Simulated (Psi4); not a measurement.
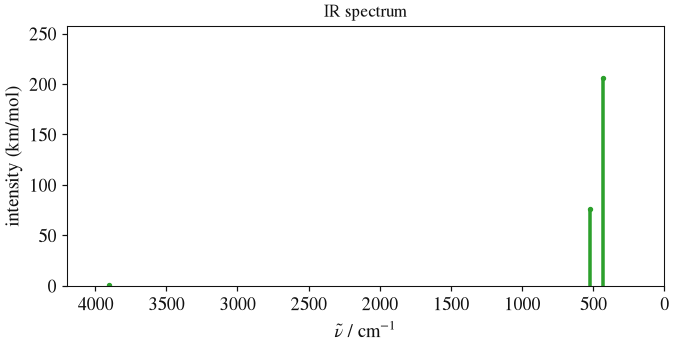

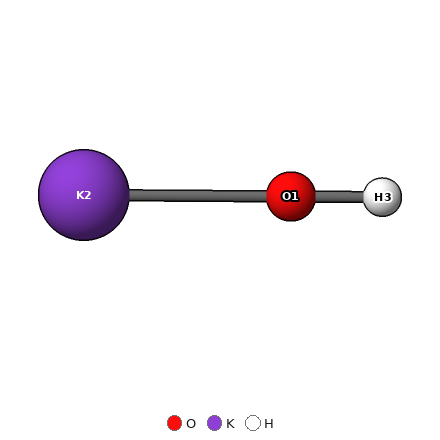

Infrared spectrum of KHO, SMILES [OH][K], singlet. Unscaled harmonic wavenumbers and double-harmonic intensities, CAM-B3LYP/def2-SVP, Psi4 1.11, at a geometry relaxed at this level, isolated molecule. Modes within 2 cm⁻¹ of each other count as one line, with their intensities summed.

> List the modes.

```
      cm⁻¹  km/mol
427.3 (×2)   206.1
     519.2    76.1
    3900.0     0.7
```

Caveats: double-zeta basis.

Cost: the Psi4 run behind this (3 atoms in its input) took 15 s of wall time on one thread of Intel Xeon 6975P-C (Granite Rapids). Command: `psi4 hko.dat hko.out -n 1`. The host was shared, so the time is rough.
